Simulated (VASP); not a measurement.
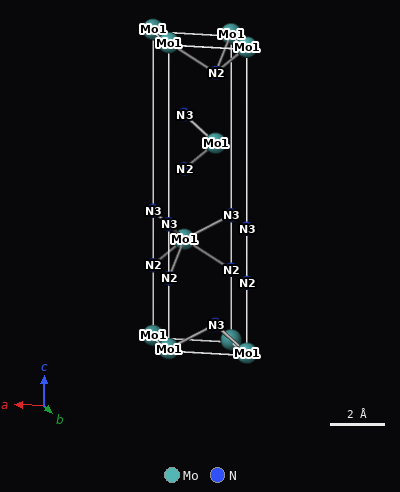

The starting structure (ball-and-stick view of the cell 3 times as large as that of the calculation, set on its symmetry axes, seen at an oblique angle; atoms are numbered from 1 in the order of the input).

**Geometry relaxation of MoN$_{2}$ (part 1 of 3)**

MoN$_{2}$ (3 atoms in the cell), computed with Kohn-Sham DFT of a periodic cell, PBE with D4, VASP PAW PBE potentials, recommended, no spin polarisation (VASP 6.6.1).

### OSZICAR
```
N       E                     dE             d eps       ncg     rms          rms(c)
DAV:   1     0.171054696307E+03    0.17105E+03   -0.14011E+04  6048   0.151E+03
DAV:   2    -0.273853973225E+02   -0.19844E+03   -0.19624E+03  7968   0.400E+02
DAV:   3    -0.327248795234E+02   -0.53395E+01   -0.52738E+01  6928   0.693E+01
DAV:   4    -0.327782332031E+02   -0.53354E-01   -0.53317E-01  8168   0.633E+00
DAV:   5    -0.327785405493E+02   -0.30735E-03   -0.30733E-03  6840   0.464E-01    0.407E+01
DAV:   6    -0.320103612507E+02    0.76818E+00   -0.16689E+02  6784   0.624E+01    0.186E+01
DAV:   7    -0.263920290768E+02    0.56183E+01   -0.55816E+01  7232   0.415E+01    0.948E+00
DAV:   8    -0.262879075784E+02    0.10412E+00   -0.20150E+00  6544   0.107E+01    0.422E+00
DAV:   9    -0.262591665609E+02    0.28741E-01   -0.26063E-01  7640   0.393E+00    0.715E-01
DAV:  10    -0.262579195404E+02    0.12470E-02   -0.18187E-02  7752   0.110E+00    0.357E-01
DAV:  11    -0.262580164316E+02   -0.96891E-04   -0.36233E-03  6824   0.476E-01    0.133E-01
DAV:  12    -0.262579881801E+02    0.28252E-04   -0.50733E-04  7352   0.165E-01    0.324E-02
DAV:  13    -0.262579982338E+02   -0.10054E-04   -0.50911E-05  7488   0.599E-02    0.109E-02
DAV:  14    -0.262579984809E+02   -0.24707E-06   -0.69059E-06  8040   0.199E-02    0.439E-03
DAV:  15    -0.262579986849E+02   -0.20399E-06   -0.67731E-07  6560   0.678E-03    0.128E-03
DAV:  16    -0.262579987174E+02   -0.32540E-07   -0.51828E-08  3472   0.198E-03
   1 F= -.27274763E+02 E0= -.27274584E+02  d E =-.272748E+02
       N       E                     dE             d eps       ncg     rms          rms(c)
DAV:   1    -0.262649188417E+02   -0.69202E-02   -0.98964E-02  6048   0.350E+00    0.739E-01
DAV:   2    -0.262627762347E+02    0.21426E-02   -0.18777E-02  6064   0.107E+00    0.210E-01
DAV:   3    -0.262621532769E+02    0.62296E-03   -0.88488E-03  6504   0.439E-01    0.163E-01
DAV:   4    -0.262618944812E+02    0.25880E-03   -0.20375E-03  6424   0.335E-01    0.365E-02
DAV:   5    -0.262618935566E+02    0.92461E-06   -0.57192E-05  7960   0.670E-02    0.298E-02
DAV:   6    -0.262618915076E+02    0.20491E-05   -0.97524E-06  6744   0.225E-02    0.544E-03
DAV:   7    -0.262618908084E+02    0.69914E-06   -0.83812E-07  7264   0.782E-03    0.159E-03
DAV:   8    -0.262618907850E+02    0.23379E-07   -0.50382E-08  3232   0.188E-03
   2 F= -.27274713E+02 E0= -.27274544E+02  d E =0.499878E-04
       N       E                     dE             d eps       ncg     rms          rms(c)
DAV:   1    -0.262607797579E+02    0.11111E-02   -0.30276E-02  6048   0.193E+00    0.413E-01
DAV:   2    -0.262601106766E+02    0.66908E-03   -0.55809E-03  6064   0.588E-01    0.114E-01
DAV:   3    -0.262599307417E+02    0.17993E-03   -0.26150E-03  6456   0.240E-01    0.885E-02
DAV:   4    -0.262598530995E+02    0.77642E-04   -0.61915E-04  6440   0.184E-01    0.211E-02
DAV:   5    -0.262598546751E+02   -0.15756E-05   -0.17423E-05  8040   0.369E-02    0.170E-02
DAV:   6    -0.262598573553E+02   -0.26801E-05   -0.31306E-06  6760   0.125E-02    0.326E-03
DAV:   7    -0.262598578706E+02   -0.51529E-06   -0.23796E-07  5136   0.429E-03    0.883E-04
DAV:   8    -0.262598578805E+02   -0.99972E-08   -0.19022E-08  3144   0.133E-03
   3 F= -.27274865E+02 E0= -.27274690E+02  d E =-.101496E-03
       N       E                     dE             d eps       ncg     rms          rms(c)
DAV:   1    -0.262601595510E+02   -0.30168E-03   -0.21086E-02  6048   0.152E+00    0.104E-01
DAV:   2    -0.262599731348E+02    0.18642E-03   -0.18175E-03  6280   0.284E-01    0.662E-02
DAV:   3    -0.262599098884E+02    0.63246E-04   -0.66672E-04  7688   0.148E-01    0.430E-02
DAV:   4    -0.262598853824E+02    0.24506E-04   -0.11632E-04  7688   0.740E-02    0.142E-02
DAV:   5    -0.262598847745E+02    0.60792E-06   -0.90383E-06  8160   0.217E-02    0.934E-03
DAV:   6    -0.262598846107E+02    0.16377E-06   -0.11083E-06  6352   0.867E-03    0.172E-03
DAV:   7    -0.262598845937E+02    0.17007E-07   -0.24698E-07  3840   0.363E-03
   4 F= -.27274937E+02 E0= -.27274778E+02  d E =-.719422E-04
       N       E                     dE             d eps       ncg     rms          rms(c)
DAV:   1    -0.262599045010E+02   -0.19890E-04   -0.24221E-03  6048   0.514E-01    0.354E-02
DAV:   2    -0.262598825303E+02    0.21971E-04   -0.21028E-04  6280   0.965E-02    0.225E-02
DAV:   3    -0.262598755336E+02    0.69966E-05   -0.76625E-05  7688   0.503E-02    0.146E-02
DAV:   4    -0.262598726478E+02    0.28858E-05   -0.13500E-05  7696   0.252E-02    0.483E-03
DAV:   5    -0.262598725898E+02    0.58022E-07   -0.10328E-06  8080   0.735E-03    0.318E-03
DAV:   6    -0.262598725578E+02    0.31937E-07   -0.12078E-07  3104   0.296E-03
   5 F= -.27274942E+02 E0= -.27274787E+02  d E =-.772510E-04
       N       E                     dE             d eps       ncg     rms          rms(c)
DAV:   1    -0.262597860062E+02    0.86584E-04   -0.33913E-03  6048   0.630E-01    0.224E-02
DAV:   2    -0.262597847216E+02    0.12846E-05   -0.20848E-04  7136   0.115E-01    0.212E-02
DAV:   3    -0.262597797241E+02    0.49975E-05   -0.46840E-05  7976   0.372E-02    0.584E-03
DAV:   4    -0.262597790202E+02    0.70395E-06   -0.40621E-06  6360   0.166E-02    0.172E-03
DAV:   5    -0.262597791072E+02   -0.87066E-07   -0.14341E-07  6168   0.327E-03
   6 F= -.27274949E+02 E0= -.27274797E+02  d E =-.746273E-05
       N       E                     dE             d eps       ncg     rms          rms(c)
DAV:   1    -0.262597608608E+02    0.18159E-04   -0.11707E-04  6064   0.117E-01    0.404E-03
DAV:   2    -0.262597607301E+02    0.13068E-06   -0.70934E-06  7104   0.213E-02    0.395E-03
DAV:   3    -0.262597606190E+02    0.11110E-06   -0.15706E-06  7872   0.683E-03    0.110E-03
DAV:   4    -0.262597606155E+02    0.35106E-08   -0.13582E-07  3184   0.311E-03
   7 F= -.27274950E+02 E0= -.27274797E+02  d E =-.772594E-05
       N       E                     dE             d eps       ncg     rms          rms(c)
DAV:   1    -0.262596146823E+02    0.14594E-03   -0.17459E-03  6048   0.378E-01    0.310E-02
DAV:   2    -0.262596014466E+02    0.13236E-04   -0.33391E-04  6424   0.115E-01    0.327E-02
DAV:   3    -0.262595898585E+02    0.11588E-04   -0.94418E-05  6360   0.500E-02    0.827E-03
DAV:   4    -0.262595887210E+02    0.11375E-05   -0.97892E-06  6216   0.262E-02    0.462E-03
DAV:   5    -0.262595888291E+02   -0.10815E-06   -0.38486E-07  7736   0.505E-03    0.325E-03
DAV:   6    -0.262595890243E+02   -0.19519E-06   -0.99254E-08  3152   0.248E-03    0.878E-04
DAV:   7    -0.262595890342E+02   -0.99253E-08   -0.44343E-08  3056   0.154E-03
   8 F= -.27274952E+02 E0= -.27274799E+02  d E =-.215937E-05
       N       E                     dE             d eps       ncg     rms          rms(c)
DAV:   1    -0.262594606073E+02    0.12842E-03   -0.12341E-03  6048   0.318E-01    0.261E-02
DAV:   2    -0.262594511103E+02    0.94969E-05   -0.23758E-04  6408   0.969E-02    0.275E-02
DAV:   3    -0.262594429411E+02    0.81693E-05   -0.67118E-05  6376   0.421E-02    0.693E-03
DAV:   4    -0.262594421525E+02    0.78858E-06   -0.69016E-06  6192   0.220E-02    0.387E-03
DAV:   5    -0.262594422461E+02   -0.93595E-07   -0.26487E-07  6312   0.423E-03
   9 F= -.27274953E+02 E0= -.27274800E+02  d E =-.311416E-05
       N       E                     dE             d eps       ncg     rms          rms(c)
DAV:   1    -0.262590197530E+02    0.42240E-03   -0.13499E-03  6080   0.403E-01    0.837E-02
DAV:   2    -0.262589927618E+02    0.26991E-04   -0.61222E-04  6096   0.165E-01    0.369E-02
DAV:   3    -0.262589714632E+02    0.21299E-04   -0.21418E-04  6272   0.704E-02    0.153E-02
DAV:   4    -0.262589691965E+02    0.22667E-05   -0.20522E-05  6232   0.397E-02    0.505E-03
DAV:   5    -0.262589696864E+02   -0.48991E-06   -0.42776E-07  7152   0.587E-03    0.314E-03
DAV:   6    -0.262589701159E+02   -0.42945E-06   -0.91787E-08  3128   0.234E-03    0.660E-04
DAV:   7    -0.262589701533E+02   -0.37388E-07   -0.35547E-08  3040   0.144E-03
  10 F= -.27274952E+02 E0= -.27274800E+02  d E =0.367091E-06
       N       E                     dE             d eps       ncg     rms          rms(c)
DAV:   1    -0.262592084399E+02   -0.23832E-03   -0.30738E-04  6080   0.192E-01    0.402E-02
DAV:   2    -0.262592035209E+02    0.49191E-05   -0.14253E-04  6104   0.794E-02    0.178E-02
DAV:   3    -0.262591979548E+02    0.55660E-05   -0.49803E-05  6272   0.340E-02    0.736E-03
DAV:   4    -0.262591972634E+02    0.69141E-06   -0.46457E-06  6224   0.189E-02    0.235E-03
DAV:   5    -0.262591970997E+02    0.16369E-06   -0.86141E-08  3320   0.278E-03    0.144E-03
DAV:   6    -0.262591969012E+02    0.19854E-06   -0.20998E-08  3048   0.139E-03    0.330E-04
DAV:   7    -0.262591968838E+02    0.17427E-07   -0.75125E-09  3032   0.690E-04
  11 F= -.27274954E+02 E0= -.27274801E+02  d E =-.869326E-06
```

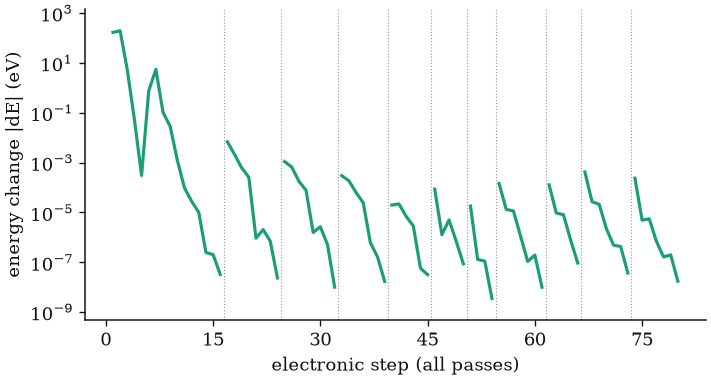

Convergence of the self-consistent field: energy change |dE| against the electronic step. Each stretch between dotted lines is the SCF of one geometry step of a relaxation. The 11 ionic steps take 4 to 16 electronic steps each. The density is held fixed in the first few steps, and dE rises again when its update begins.

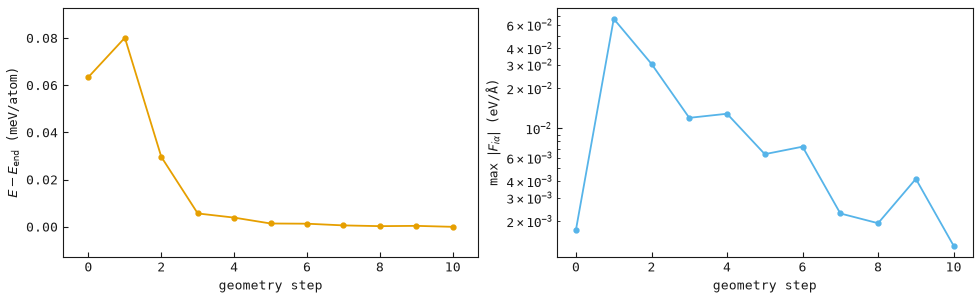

Progress of the relaxation, step by step (steps are counted from 0). No atom moves by more than 0.005 Å relative to the cell. The volume changes by +0.1 %, with a = b 3.072 → 3.077 Å (+0.2 %), c 11.547 → 11.522 Å (−0.2 %). The space group stays R3m (No. 160). After 10 geometry steps the energy has fallen by 0.1 meV per atom. Largest force component: 0.0017 eV/Å at the start, 0.0013 eV/Å at the end. (Atoms are counted from 1 in the order of the input.)

### Parts of OUTCAR
```
SYSTEM = MoN2
   PREC = Accurate
   ENCUT = 520
   EDIFF = 1E-7
   ISMEAR = 0
   LREAL = .False.
   LASPH = .True.
   NELM = 60
   ISIF = 3
   GGA = PE
   IVDW = 13
   IBRION = 2
   NSW = 80
   EDIFFG = -0.002

 ion  position               nearest neighbor table
   1  0.008  0.008  0.008-   3 1.97   3 1.97   3 1.97   2 2.14   2 2.14   2 2.14
   2  0.237  0.237  0.237-   1 2.14   1 2.14   1 2.14
   3  0.415  0.415  0.415-   1 1.97   1 1.97   1 1.97

  LATTYP: Found a trigonal (rhomboedric) cell.
 ALAT       =     4.2380178050
 COS(alpha) =     0.7372043508

  Lattice vectors:

 A1 = (   1.5362322039,   0.8869440729,   3.8489109814)
 A2 = (  -1.5362322039,   0.8869440729,   3.8489109814)
 A3 = (   0.0000000000,  -1.7738881536,   3.8489109809)

Analysis of symmetry for initial positions (statically):
=====================================================================
 Subroutine PRICEL returns:
 Original cell was already a primitive cell.

 Routine SETGRP: Setting up the symmetry group for a
 trigonal (rhombohedral) supercell.

 Subroutine GETGRP returns: Found  6 space group operations
 (whereof  6 operations were pure point group operations)
 out of a pool of 12 trial point group operations.

The static configuration has the point symmetry C_3v.

Analysis of symmetry for dynamics (positions and initial velocities):
=====================================================================
 Subroutine PRICEL returns:
 Original cell was already a primitive cell.

 Routine SETGRP: Setting up the symmetry group for a
 trigonal (rhombohedral) supercell.

 Subroutine GETGRP returns: Found  6 space group operations
 (whereof  6 operations were pure point group operations)
 out of a pool of 12 trial point group operations.

The dynamic configuration has the point symmetry C_3v.

 Subroutine INISYM returns: Found  6 space group operations
 (whereof  6 operations are pure point group operations),
 and found     1 'primitive' translations

----------------------------------------------------------------------------------------

                                     Primitive cell

  volume of cell :      31.4660

  direct lattice vectors                    reciprocal lattice vectors
     1.536232204  0.886944073  3.848910981     0.325471630  0.187911134  0.086604584
    -1.536232204  0.886944073  3.848910981    -0.325471630  0.187911134  0.086604584
     0.000000000 -1.773888154  3.848910981     0.000000000 -0.375822267  0.086604583

  length of vectors
     4.238017805  4.238017805  4.238017806     0.385671791  0.385671791  0.385671791

  position of ions in fractional coordinates (direct lattice)
     0.007538777  0.007538777  0.007538777
     0.237464681  0.237464681  0.237464681
     0.414996542  0.414996542  0.414996542

  ion indices of the primitive-cell ions
   primitive index   ion index
                 1           1
                 2           2
                 3           3

----------------------------------------------------------------------------------------

 KPOINTS: regular mesh

Automatic generation of k-mesh.
 Grid dimensions read from file:
 generate k-points for:   12   12   12

 Generating k-lattice:

  Cartesian coordinates                     Fractional coordinates (reciprocal lattice)
     0.027122636  0.015659261  0.007217049     0.083333333  0.000000000  0.000000000
    -0.027122636  0.015659261  0.007217049     0.000000000  0.083333333  0.000000000
     0.000000000 -0.031318522  0.007217049     0.000000000  0.000000000  0.083333333

  Length of vectors
     0.032139316  0.032139316  0.032139316

  Shift w.r.t. Gamma in fractional coordinates (k-lattice)
     0.000000000  0.000000000  0.000000000

 Subroutine IBZKPT returns following result:
 ===========================================

 Found    189 irreducible k-points:
```

Cost: the PBE+D4 cell relaxation behind this (3 atoms in its input) took 3.7 min of wall time on one MPI rank of Intel Xeon 6975P-C (Granite Rapids). The command was `mpirun -np 1 vasp_std > vasp.out`. The host was shared with other jobs.
